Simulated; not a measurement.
# Mg32S33 (charge +1): geometry relaxation (part 1 of 3)

Mg32S33 (defect cell, 65 atoms in the cell, total charge +1), computed with DFT, PBEsol, PAW, plane waves.

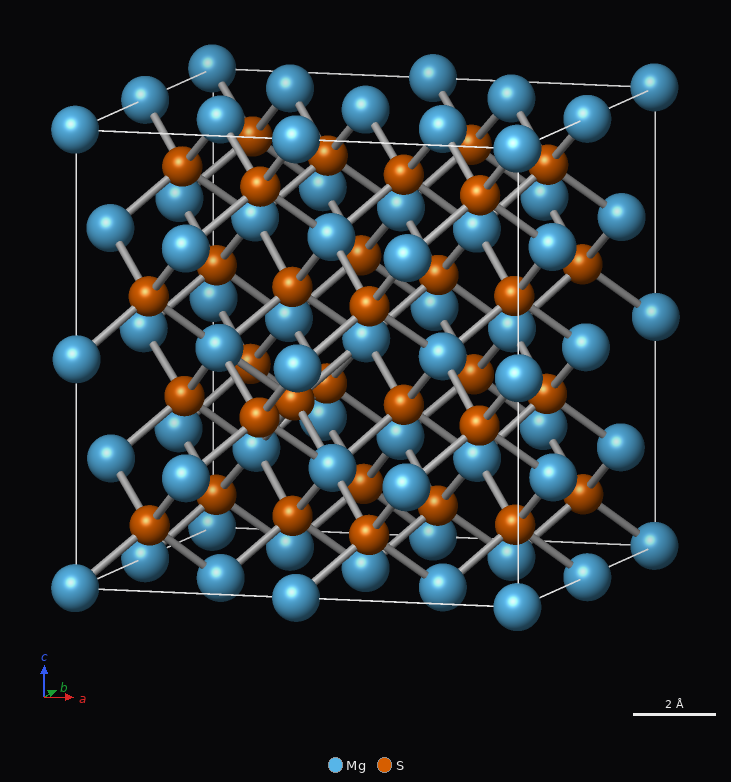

**Figure 1.** The input geometry (ball-and-stick view of the cell of the calculation, seen slightly off an axis). Near neighbours in the crystal (not all of them lie inside the picture): Mg has 4 S at 2.37 to 2.51 Å; Mg has 5 S at 2.41 to 2.50 Å; S has 4 Mg at 2.37 to 2.51 Å.

### Input file
```yaml
crystal:
  lattice:
    - [11.303065, 0.000000, 0.000000]
    - [0.000000, 11.303065, 0.000000]
    - [0.000000, 0.000000, 11.303065]
  atoms:
    - { symbol: Mg, position: [0.998937, 0.996785, 0.000740] }
    - { symbol: Mg, position: [0.001316, 0.999508, 0.499752] }
    - { symbol: Mg, position: [0.000598, 0.502094, 0.998432] }
    - { symbol: Mg, position: [0.998507, 0.498510, 0.500421] }
    - { symbol: Mg, position: [0.497610, 0.999679, 0.999869] }
    - { symbol: Mg, position: [0.501023, 0.999726, 0.500517] }
    - { symbol: Mg, position: [0.499614, 0.500641, 0.997924] }
    - { symbol: Mg, position: [0.500356, 0.502764, 0.498708], spin: 0.091 }
    - { symbol: Mg, position: [0.249513, 0.249924, 0.999542] }
    - { symbol: Mg, position: [0.246841, 0.248626, 0.501450], spin: 0.091 }
    - { symbol: Mg, position: [0.251213, 0.750484, 0.000664] }
    - { symbol: Mg, position: [0.250479, 0.745095, 0.500227] }
    - { symbol: Mg, position: [0.752046, 0.249446, 0.999785] }
    - { symbol: Mg, position: [0.751229, 0.251343, 0.503483] }
    - { symbol: Mg, position: [0.751747, 0.750863, 0.999310] }
    - { symbol: Mg, position: [0.753855, 0.748523, 0.498263] }
    - { symbol: Mg, position: [0.249108, 0.997662, 0.250602] }
    - { symbol: Mg, position: [0.248021, 0.999961, 0.751418] }
    - { symbol: Mg, position: [0.251566, 0.503678, 0.249462], spin: 0.091 }
    - { symbol: Mg, position: [0.250211, 0.499476, 0.752496] }
    - { symbol: Mg, position: [0.747691, 0.997980, 0.251511] }
    - { symbol: Mg, position: [0.749547, 0.999742, 0.751342] }
    - { symbol: Mg, position: [0.751541, 0.501549, 0.248516] }
    - { symbol: Mg, position: [0.751234, 0.500826, 0.748675] }
    - { symbol: Mg, position: [0.001232, 0.251195, 0.249785] }
    - { symbol: Mg, position: [0.999735, 0.250726, 0.752350] }
    - { symbol: Mg, position: [0.999473, 0.749841, 0.248697] }
    - { symbol: Mg, position: [0.000771, 0.751477, 0.750759] }
    - { symbol: Mg, position: [0.501819, 0.251923, 0.249752], spin: 0.091 }
    - { symbol: Mg, position: [0.499950, 0.249475, 0.753459] }
    - { symbol: Mg, position: [0.500943, 0.749938, 0.252741] }
    - { symbol: Mg, position: [0.502230, 0.750356, 0.751409] }
    - { symbol: S, position: [0.127358, 0.125907, 0.125808] }
    - { symbol: S, position: [0.125604, 0.124843, 0.625344] }
    - { symbol: S, position: [0.122549, 0.628011, 0.125176] }
    - { symbol: S, position: [0.124438, 0.624987, 0.626223] }
    - { symbol: S, position: [0.624305, 0.123408, 0.125817] }
    - { symbol: S, position: [0.624649, 0.125331, 0.624320] }
    - { symbol: S, position: [0.624171, 0.625397, 0.122561] }
    - { symbol: S, position: [0.625585, 0.625568, 0.625733] }
    - { symbol: S, position: [0.374553, 0.370831, 0.124029], spin: 0.091 }
    - { symbol: S, position: [0.372777, 0.375480, 0.622621], spin: 0.091 }
    - { symbol: S, position: [0.378083, 0.878492, 0.125925] }
    - { symbol: S, position: [0.373496, 0.875617, 0.624627] }
    - { symbol: S, position: [0.877080, 0.373684, 0.125109] }
    - { symbol: S, position: [0.875898, 0.371361, 0.624298] }
    - { symbol: S, position: [0.875633, 0.875062, 0.124383] }
    - { symbol: S, position: [0.872911, 0.878106, 0.625517] }
    - { symbol: S, position: [0.375725, 0.126030, 0.371221], spin: 0.091 }
    - { symbol: S, position: [0.376895, 0.128060, 0.874743] }
    - { symbol: S, position: [0.373702, 0.625225, 0.378803], spin: 0.091 }
    - { symbol: S, position: [0.374970, 0.626316, 0.875639] }
    - { symbol: S, position: [0.874004, 0.123735, 0.374672] }
    - { symbol: S, position: [0.874957, 0.124641, 0.876922] }
    - { symbol: S, position: [0.871490, 0.623926, 0.376794] }
    - { symbol: S, position: [0.873981, 0.624607, 0.876714] }
    - { symbol: S, position: [0.128930, 0.375137, 0.374473], spin: 0.091 }
    - { symbol: S, position: [0.123741, 0.375569, 0.875098] }
    - { symbol: S, position: [0.123259, 0.875776, 0.377458] }
    - { symbol: S, position: [0.127737, 0.875787, 0.873712] }
    - { symbol: S, position: [0.623669, 0.379683, 0.375461], spin: 0.091 }
    - { symbol: S, position: [0.624760, 0.375688, 0.877856] }
    - { symbol: S, position: [0.628120, 0.876874, 0.375597] }
    - { symbol: S, position: [0.623198, 0.875294, 0.876242] }
    - { symbol: S, position: [0.377787, 0.374724, 0.375590], spin: 0.091 }
  symmetry: { detect: false }
kpoints:
  mp_grid: { grid: [1, 1, 1], shift: [0.25, 0.25, 0.25] }
hamiltonian:
  xc: pbesol
total_charge: 1
magnetization:
  spin_polarized: true
  initial_magnetization: 1
  spin_locking: { lock_magnetization: hard }
scf:
  occupations: { method: fermi_dirac, width: 0.01 }
relax:
  f_tol: 0.03
  max_steps: 80
  escape_saddle: false
  adjacent_minimum: "off"
output:
  forces: true
  eigenvalues: true
  populations: true
  charged_corrections: { epsilon: 8 }
```

Hardware: 1 × NVIDIA H100 80GB HBM3, 4 threads of AMD EPYC, 45 GiB of memory available, shared host.

Launched with:
```bash
dft run in.yaml --threads 4 --pin off --max-ram 42750MiB --runs-dir r --events-out ev --progress --plain --backend cuda --devices 0, --max-vram 37GiB
```

### Log
```
Pseudopotentials: kind: paw
Functional definition: PBEsol
  exchange = pbesol_x
  correlation = pbesol_c
Crystal: 65 atoms, lattice volume = 1444.071 Å³
Basis set: ecut = 420 eV, 28257 PW (Γ), exchange–correlation on 160×160×160 points (8 copies of the dense FFT grid, shifted against one another)
Bands: 324, of which v1, the nominal top of the filled ones, is band 259 counted from 1 (258 counted from 0)
Symmetry: 1 space group operations
k-points: 1
Non-local potential: Mg, projectors of the file, l = 0: 3, l = 1: 2, l = 2: 1
Non-local potential: S, projectors of the file, l = 0: 2, l = 1: 2, l = 2: 2
PAW form: soft (Blöchl's): semilocal exchange-correlation on the pseudo side does not see the compensation charge
PAW frozen core: Mg, regenerated for the run's functional, and the local potential with it (the file was generated under x = pbe(κ = 0.804, μ = 0.2195149727645171), c = pbe(β = 0.06672455060314922))
PAW frozen core: S, regenerated for the run's functional, and the local potential with it (the file was generated under x = pbe(κ = 0.804, μ = 0.2195149727645171), c = pbe(β = 0.06672455060314922))
PAW one-centre angular grid: Mg, 110 points (default); XC on 64 Gauss nodes
PAW one-centre angular grid: S, 110 points (default); XC on 64 Gauss nodes
Initial density: superposition of atomic densities (chi_scale 0.1, normalization cell, long waves kept (reshape's long-wave potential 0.20 eV rms))
Starting moments: Σ|m| = 1.002 μB on 65 of 65 sites
Initial wavefunctions: pseudopotential atomic-orbital guess
Functional: x = pbesol(κ = 0.804, μ = 0.12345679012345678), c = pbesol(β = 0.046)
SCF iter   1: F=—  HF=-90483.317666 eV  |F-HF|=—  |Δ(HF+E_count)|=         —  Δρ=2.08e-2 (↑1.91e-2 ↓2.08e-2)  dr2=2.52e1  dr2_m=1.40e-1  M=1.000 μB ∫|m|=1.024 μB  β_m=0.30  ethr=3.10e-3  ⟨swp⟩=6.0  Hψ=2404  notcnv=0  defer=30
preconditioner: auto → Resta (q_TF=auto, 2.299 Å⁻¹)  ε∞=3.6  [insulator: Δε(μ)=0.042 eV  Ē_g=9.851 eV  σ=0.010 eV  W_gap=0.78  n_scr=304 (ndim 8)  ℏωp=15.8 eV  f_vac=0.000  D(μ)=21.58/eV (n_scr^D=92)  ε∞_Penn≈3.6]
spin=Collinear: Resta preconditioning applied to the charge; magnetization (m = ρ↑ − ρ↓) channel mixes plain (no charge-response kernel on spin).
SCF iter   2: F=—  HF=-90479.529031 eV  |F-HF|=—  |Δ(HF+E_count)|=    3.79e0  Δρ=1.47e-2 (↑1.38e-2 ↓1.47e-2)  dr2=1.29e1  dr2_m=8.60e-2  M=1.000 μB ∫|m|=1.034 μB  β_m=0.53  ethr=3.10e-3  ⟨swp⟩=2.0  Hψ=760  notcnv=0  defer=120
SCF iter   3: F=—  HF=-90478.664097 eV  |F-HF|=—  |Δ(HF+E_count)|=   8.65e-1  Δρ=8.68e-3 (↑8.54e-3 ↓8.68e-3)  dr2=7.48e0  dr2_m=1.95e-2  M=1.000 μB ∫|m|=1.068 μB  β_m=0.53  ethr=2.49e-3  ⟨swp⟩=3.0  Hψ=989  notcnv=0  defer=120
SCF iter   4: F=—  HF=-90477.758457 eV  |F-HF|=—  |Δ(HF+E_count)|=   9.06e-1  Δρ=5.36e-3 (↑5.31e-3 ↓5.36e-3)  dr2=3.09e0  dr2_m=3.62e-3  M=1.000 μB ∫|m|=1.089 μB  β_m=0.67  ethr=1.45e-3  ⟨swp⟩=3.0  Hψ=759  notcnv=0  defer=120
SCF iter   5: F=—  HF=-90477.323537 eV  |F-HF|=—  |Δ(HF+E_count)|=   4.35e-1  Δρ=2.46e-3 (↑1.19e-3 ↓2.46e-3)  dr2=1.95e-1  dr2_m=8.02e-3  M=1.000 μB ∫|m|=1.184 μB  β_m=0.78  ethr=5.97e-4  ⟨swp⟩=3.0  Hψ=811  notcnv=0  defer=120
SCF iter   6: F=—  HF=-90477.383583 eV  |F-HF|=—  |Δ(HF+E_count)|=   6.00e-2  Δρ=3.61e-3 (↑3.61e-3 ↓2.70e-3)  dr2=8.62e-1  dr2_m=6.81e-3  M=1.000 μB ∫|m|=1.292 μB  β_m=0.78  ethr=3.78e-5  ⟨swp⟩=2.5  Hψ=1019  notcnv=0  defer=120
SCF iter   7: F=—  HF=-90477.379130 eV  |F-HF|=—  |Δ(HF+E_count)|=   4.45e-3  Δρ=2.40e-3 (↑2.40e-3 ↓2.13e-3)  dr2=4.71e-1  dr2_m=2.19e-2  M=1.000 μB ∫|m|=1.490 μB  β_m=0.89  ethr=3.78e-5  ⟨swp⟩=3.0  Hψ=806  notcnv=0  defer=120
SCF iter   8: F=—  HF=-90477.426260 eV  |F-HF|=—  |Δ(HF+E_count)|=   4.71e-2  Δρ=2.14e-3 (↑2.14e-3 ↓1.28e-3)  dr2=2.82e-1  dr2_m=1.38e-2  M=1.000 μB ∫|m|=1.759 μB  β_m=0.94  ethr=3.78e-5  ⟨swp⟩=3.0  Hψ=802  notcnv=0  defer=120
SCF iter   9: F=—  HF=-90477.443742 eV  |F-HF|=—  |Δ(HF+E_count)|=   1.75e-2  Δρ=1.05e-3 (↑5.08e-4 ↓1.05e-3)  dr2=2.62e-2  dr2_m=3.95e-3  M=1.000 μB ∫|m|=2.019 μB  β_m=0.76  ethr=3.78e-5  ⟨swp⟩=3.0  Hψ=806  notcnv=0  defer=120
SCF iter  10: F=—  HF=-90477.438721 eV  |F-HF|=—  |Δ(HF+E_count)|=   5.02e-3  Δρ=9.88e-4 (↑3.41e-4 ↓9.88e-4)  dr2=1.59e-2  dr2_m=4.61e-3  M=1.000 μB ∫|m|=2.069 μB  β_m=0.88  ethr=5.07e-6  ⟨swp⟩=3.0  Hψ=1021  notcnv=0  defer=120
SCF iter  11: F=—  HF=-90477.444408 eV  |F-HF|=—  |Δ(HF+E_count)|=   5.69e-3  Δρ=5.79e-4 (↑5.79e-4 ↓5.24e-4)  dr2=3.59e-3  dr2_m=3.59e-3  M=1.000 μB ∫|m|=2.136 μB  β_m=0.76  ethr=3.08e-6  ⟨swp⟩=3.0  Hψ=802  notcnv=0  defer=120
SCF iter  12: F=-90477.452800 eV  HF=-90477.455536 eV  |F-HF|=2.74e-3  |Δ(HF+E_count)|=   1.11e-2  Δρ=1.25e-3 (↑1.25e-3 ↓6.04e-4)  dr2=1.79e-2  dr2_m=1.11e-2  M=1.000 μB ∫|m|=2.328 μB  β_m=0.79  ethr=6.95e-7  ⟨swp⟩=3.0  Hψ=1141  notcnv=0  defer=120  recentre
SCF iter  13: F=-90477.465152 eV  HF=-90477.462997 eV  |F-HF|=2.15e-3  |Δ(HF+E_count)|=   7.46e-3  Δρ=7.50e-4 (↑7.50e-4 ↓5.05e-4)  dr2=4.17e-3  dr2_m=5.03e-3  M=1.000 μB ∫|m|=2.378 μB  β_m=0.98  ethr=6.95e-7  ⟨swp⟩=3.0  Hψ=1064  notcnv=0  defer=120
SCF iter  14: F=-90477.473222 eV  HF=-90477.470220 eV  |F-HF|=3.00e-3  |Δ(HF+E_count)|=   7.22e-3  Δρ=8.60e-4 (↑8.60e-4 ↓5.49e-4)  dr2=5.00e-3  dr2_m=6.44e-3  M=1.000 μB ∫|m|=2.434 μB  β_m=0.48  ethr=6.95e-7  ⟨swp⟩=3.0  Hψ=1056  notcnv=0  defer=120
SCF iter  15: F=-90477.487908 eV  HF=-90477.486262 eV  |F-HF|=1.65e-3  |Δ(HF+E_count)|=   1.60e-2  Δρ=6.94e-4 (↑6.94e-4 ↓4.28e-4)  dr2=3.63e-3  dr2_m=4.04e-3  M=1.000 μB ∫|m|=2.535 μB  β_m=0.20  ethr=6.95e-7  ⟨swp⟩=3.0  Hψ=1173  notcnv=0  defer=120
SCF iter  16: F=-90477.495994 eV  HF=-90477.495403 eV  |F-HF|=5.91e-4  |Δ(HF+E_count)|=   9.14e-3  Δρ=3.62e-4 (↑3.62e-4 ↓2.94e-4)  dr2=1.58e-3  dr2_m=1.12e-3  M=1.000 μB ∫|m|=2.580 μB  β_m=0.24  ethr=6.95e-7  ⟨swp⟩=3.0  Hψ=1124  notcnv=0  defer=120
SCF iter  17: F=-90477.488754 eV  HF=-90477.475911 eV  |F-HF|=1.28e-2  |Δ(HF+E_count)|=   1.95e-2  Δρ=1.22e-3 (↑1.22e-3 ↓9.92e-4)  dr2=6.68e-3  dr2_m=1.56e-2  M=1.000 μB ∫|m|=2.644 μB  β_m=0.73  ethr=3.06e-7  ⟨swp⟩=5.0  Hψ=1462  notcnv=0  defer=120  recentre
SCF iter  18: F=-90477.486233 eV  HF=-90477.483239 eV  |F-HF|=2.99e-3  |Δ(HF+E_count)|=   7.33e-3  Δρ=6.47e-4 (↑6.47e-4 ↓5.56e-4)  dr2=2.56e-3  dr2_m=4.59e-3  M=1.000 μB ∫|m|=2.524 μB  β_m=0.73  ethr=3.06e-7  ⟨swp⟩=5.0  Hψ=1886  notcnv=0  defer=120  recentre
SCF iter  19: F=-90477.495271 eV  HF=-90477.494526 eV  |F-HF|=7.46e-4  |Δ(HF+E_count)|=   1.13e-2  Δρ=3.13e-4 (↑3.13e-4 ↓2.15e-4)  dr2=3.73e-4  dr2_m=9.00e-4  M=1.000 μB ∫|m|=2.581 μB  β_m=0.66  ethr=3.06e-7  ⟨swp⟩=3.0  Hψ=1173  notcnv=0  defer=120
SCF iter  20: F=-90477.492122 eV  HF=-90477.489853 eV  |F-HF|=2.27e-3  |Δ(HF+E_count)|=   4.67e-3  Δρ=7.81e-4 (↑7.81e-4 ↓5.31e-4)  dr2=4.59e-3  dr2_m=5.42e-3  M=1.000 μB ∫|m|=2.614 μB  β_m=0.86  ethr=7.22e-8  ⟨swp⟩=5.5  Hψ=1754  notcnv=0  defer=120  recentre
at 3 of the mixer's solves, the last at iteration 19, it left a direction of its history that read negative out of its fit and stepped the other way along it
relax step   1: F+E_penalty+E_count = -90477.49777728 eV  Δ(F+E_penalty+E_count) = +0.000e0 eV  max|allowed force component| = 8.949e-1 eV/Å  Δτ_max = 0.0000 Å  (25 SCF iters, dr2 threshold 2.25e-5 eV, accepted)
Initial density: handed on by an earlier stage of this run
Starting moments: Σ|m| = 1.002 μB on 65 of 65 sites; this step starts from the density that it was given
Initial wavefunctions: those handed on with the density
preconditioner: auto → Resta (q_TF=auto, 2.299 Å⁻¹)  ε∞=3.6  [insulator: Δε(μ)=0.333 eV  Ē_g=9.740 eV  σ=0.010 eV  W_gap=1.00  n_scr=304 (ndim 8)  ℏωp=15.8 eV  f_vac=0.016  D(μ)=0.00/eV (n_scr^D=0)  ε∞_Penn≈3.6]
spin=Collinear: Resta preconditioning applied to the charge; magnetization (m = ρ↑ − ρ↓) channel mixes plain (no charge-response kernel on spin).
the starting moments were not kept: 2 of 65 ended reversed and 5 kept their direction, counting a site from 0.1 of the cell's largest site moment. The largest reversed, site 48 (counted from 0, in the order of the report's site_moments_mub), started with +0.091 μB and closes at -1.9e-1 μB in its sphere.
```
